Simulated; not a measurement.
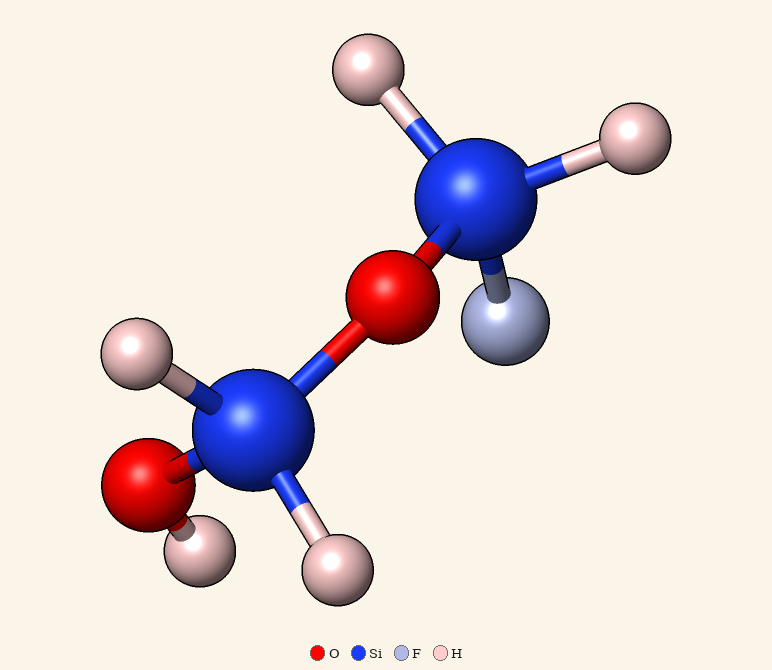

Simulated data, not a measurement (program: the program).

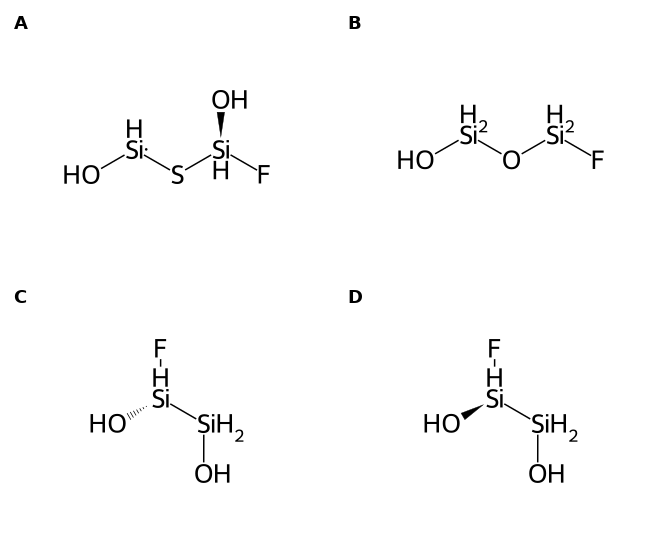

**The first picture shows one of the molecules drawn in the second. Which?**

B, `O[SiH2]O[SiH2]F`.

Cost: 4 timed runs behind this (inputs of 10 atoms) needed 33 to 57 s of wall time each, on one NVIDIA H100 GPU, with 2 threads of AMD EPYC 7R13. The hosts and some GPUs were shared with other jobs. The program was a development build.
